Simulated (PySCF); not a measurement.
## A study: C5H5N, SMILES `c1ccncc1`

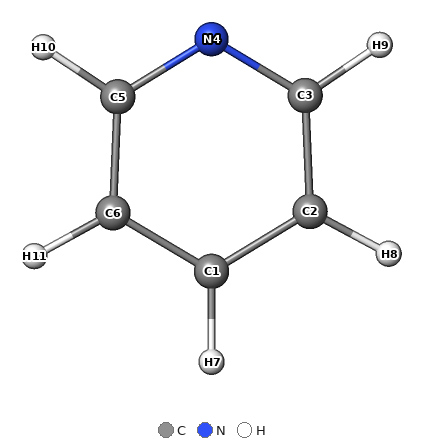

The molecule, with its atoms numbered as below. No frequency check shows the geometry to be a minimum.

Coordinates in Å:

```
C1      -0.0024    1.3736    0.0000
C2      -1.1932    0.6649    0.0000
C3      -1.1321   -0.7208    0.0000
N4       0.0025   -1.3989    0.0000
C5       1.1345   -0.7170    0.0000
C6       1.1909    0.6689    0.0000
H7      -0.0043    2.4544    0.0000
H8      -2.1449    1.1736    0.0000
H9      -2.0334   -1.3205    0.0000
H10      2.0379   -1.3136    0.0000
H11      2.1409    1.1809    0.0000
```

## 1. Bonding charge

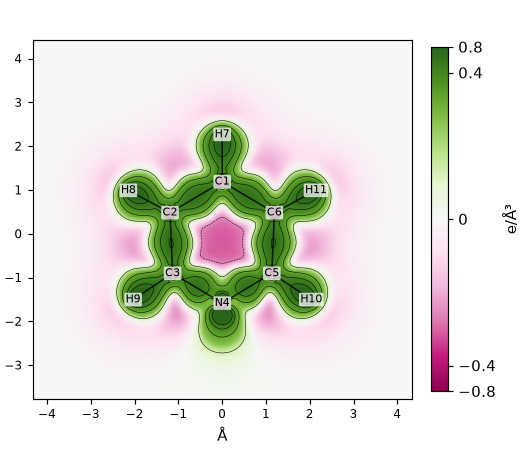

Deformation density (molecule less spherical, spin-averaged free atoms) in the molecular plane; colour scale in e/Å³, logarithmic beyond ±0.1; green: gain, pink: loss.

Computed with PySCF, PBE/def2-SVPD, geometry: GFN2-xTB.

How much density has each bond in this plane gained at its critical point, relative to the free atoms?

Answer. C3–H9 and C5–H10: +0.72 e/Å³ at the bond critical point (bond length 1.08 Å). C1–H7: +0.69 e/Å³ at the bond critical point (bond length 1.08 Å). C2–H8 and C6–H11: +0.69 e/Å³ at the bond critical point (bond length 1.08 Å). C2–C3 and C5–C6: +0.61 e/Å³ at the bond critical point (bond length 1.39 Å). C1–C2 and C1–C6: +0.60 e/Å³ at the bond critical point (bond length 1.39 Å). N4–C5 and C3–N4: +0.52 e/Å³ at the bond critical point (bond length 1.32 Å). In all, 2.5 electrons gather in the regions of gain relative to the promolecule.

Where do the Hirshfeld charges lie?

Answer. The highest Hirshfeld charge is on H7 (+0.05 e), the lowest on N4 (−0.15 e).

| atom | charge (e) |
| --- | --- |
| C1 | −0.03 |
| C2 | −0.04 |
| C3 | +0.02 |
| N4 | −0.15 |
| C5 | +0.02 |
| C6 | −0.04 |
| H7 | +0.05 |
| H8 | +0.05 |
| H9 | +0.04 |
| H10 | +0.04 |
| H11 | +0.05 |

## 2. Bond critical points

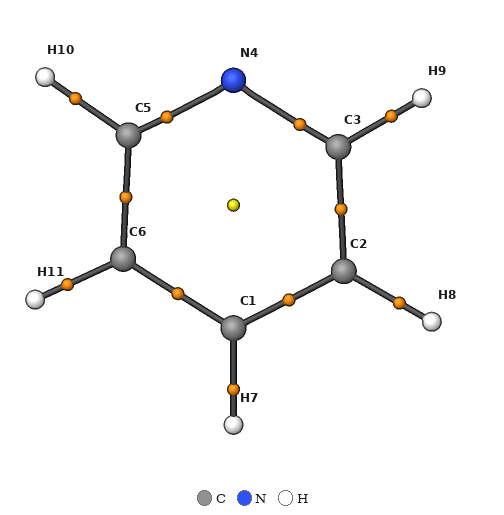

Molecular graph of the electron density (QTAIM): bond paths, bond critical points (orange), ring points (yellow, if any); weak paths are dashed.

How many critical points of each kind are there, and does the count close?

Answer. 11 nuclei, 11 bond, 1 ring and 0 cage critical points: 11 − 11 + 1 − 0 = 1, as the Poincaré–Hopf relation requires.

Give the properties at the bond critical points.

Answer.
```tsv
bond	length (Å)	ρ (a.u.)	∇²ρ (a.u.)	ε	H (a.u.)
N4–C5 (2 alike)	1.322	0.351	−1.06	0.10	−0.586
C2–C3 (2 alike)	1.387	0.310	−0.77	0.21	−0.295
C1–C2 (2 alike)	1.386	0.309	−0.76	0.19	−0.294
C3–H9 (2 alike)	1.083	0.286	−1.09	0.02	−0.312
C1–H7	1.081	0.282	−1.06	0.00	−0.306
C2–H8 (2 alike)	1.079	0.282	−1.06	0.01	−0.306
```

What kind of interaction is C2–C3?

Answer. Shared-shell (covalent): ρ = 0.310, ∇²ρ = −0.77, H = −0.295 a.u. Its ellipticity of 0.21 shows that the density isn't cylindrical about the bond.

## 3. Local ionisation energy

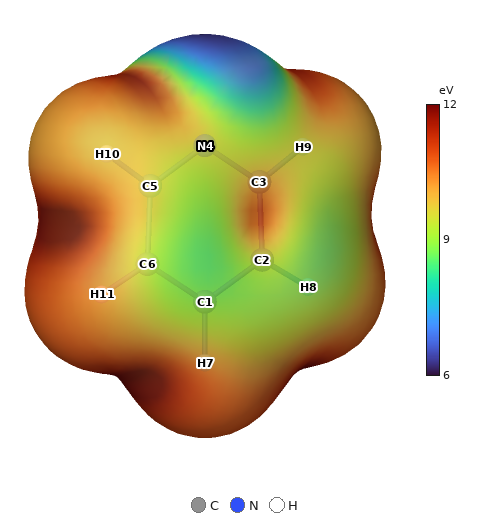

Average local ionisation energy on the surface of electron density 0.001 a.u.

Locate the minima of the map.

Answer. The lowest value is 6.3 eV, 2.0 Å from N4. Further minima include 8.6 eV, off the molecular plane, over C2 (2.0 Å), and at like points elsewhere. For comparison, the highest occupied orbital lies at −5.8 eV.

## 4. Stretching a bond

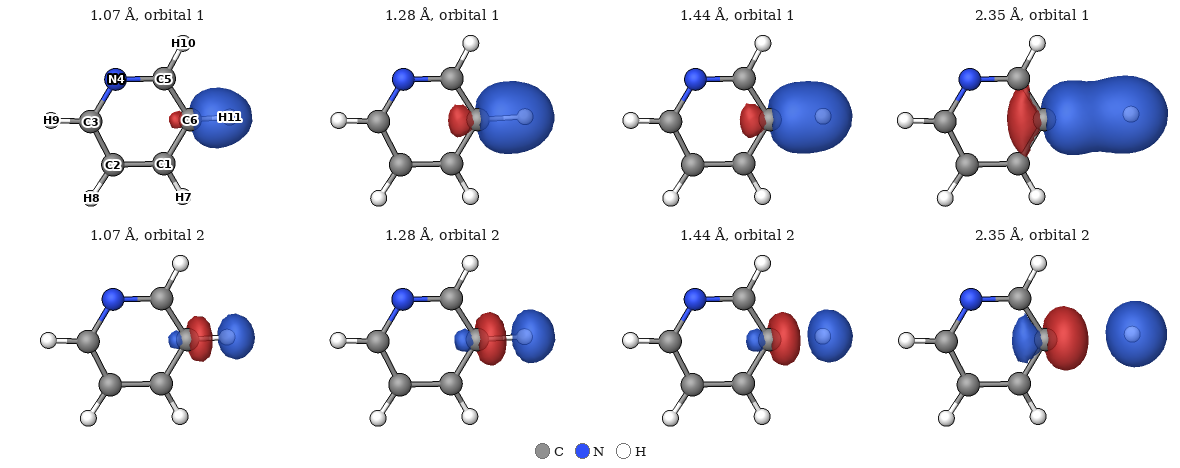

Rigid stretch of the C6–H11 bond. The two CASSCF(2,2) natural orbitals nearest half filling (orbital 1 the more occupied).

Method: def2-SVP basis; geometry: GFN2-xTB; program: PySCF.

How do the occupations change along the stretch?

Answer. 1.07 Å: 1.98 and 0.02; 1.28 Å: 1.97 and 0.03; 1.44 Å: 1.95 and 0.05; 2.35 Å: 1.61 and 0.39. At the longest distance computed (3.00 Å) they are 1.28 and 0.72, and the effective number of unpaired electrons is 1.7.

UHF's ⟨S²⟩ passes 1 along the scan (up to 1.59), so it also polarises electrons outside the stretched bond; its energy lowering isn't due to that bond alone.

UHF already breaks spin symmetry near equilibrium here (⟨S²⟩ = 0.39 at 1.07 Å), for reasons apart from this bond.

How much energy does the stretch cost?

Answer. By CASSCF, 4.6 eV from the lowest point of the scan (1.07 Å) to 3.00 Å; RHF gives 7.9 eV from its own lowest point. The fragments aren't relaxed and dynamic correlation is missing, so this isn't a bond dissociation energy.

The PySCF runs shown took 15 s and 3.1 min on 1 thread of Intel(R) Xeon(R) 6975P-C (Granite Rapids), on a shared host.
